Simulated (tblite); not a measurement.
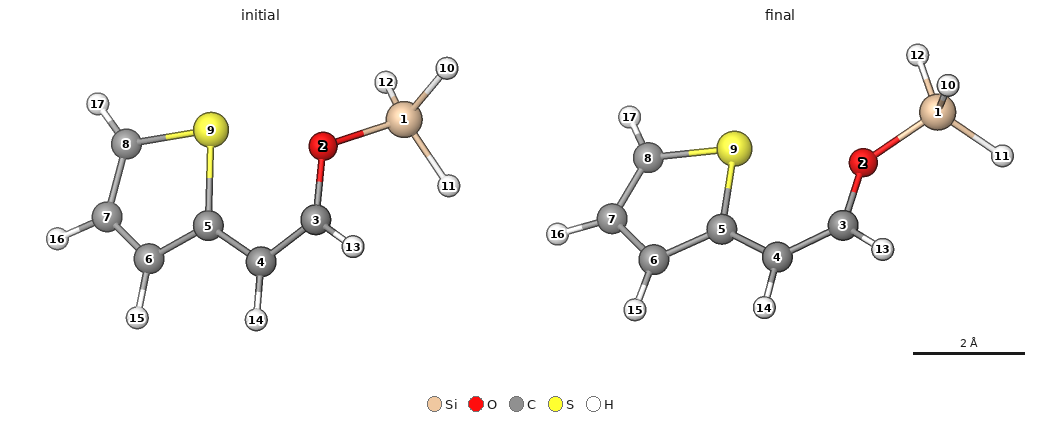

The structure of C$_{6}$H$_{8}$OSSi before (left) and after (right) a relaxation, at one scale.

The picture is a ball-and-stick view, seen at a tilt.

The calculation used GFN2-xTB geometry optimisation, gas phase in tblite 0.8.0. 

What changed between the two?

Answer. The largest moves after the best rigid fit, 0.84 Å, are those of O2 and H10. Largest moves by element: O 0.84 Å, H 0.84 Å, S 0.62 Å, C 0.45 Å, Si 0.34 Å. Among the contacts that change: C8–S9 1.874 → 1.719 Å, O2–S9 2.586 → 2.732 Å, Si1–O2 1.740 → 1.630 Å, C5–S9 1.809 → 1.737 Å. Bond angles that change, for instance: Si1–O2–C3 117.6° → 132.4°, O2–Si1–H12 109.6° → 99.1°, S9–C8–H17 128.0° → 119.5°. Among other motions, torsion angles change about O2–C3 by about 60°, Si1–O2 by about 55°. Over 109 geometry steps the energy falls by 99.4 kJ/mol. The run took 1.6 s on 1 thread of Arm Neoverse N1, on a shared host.
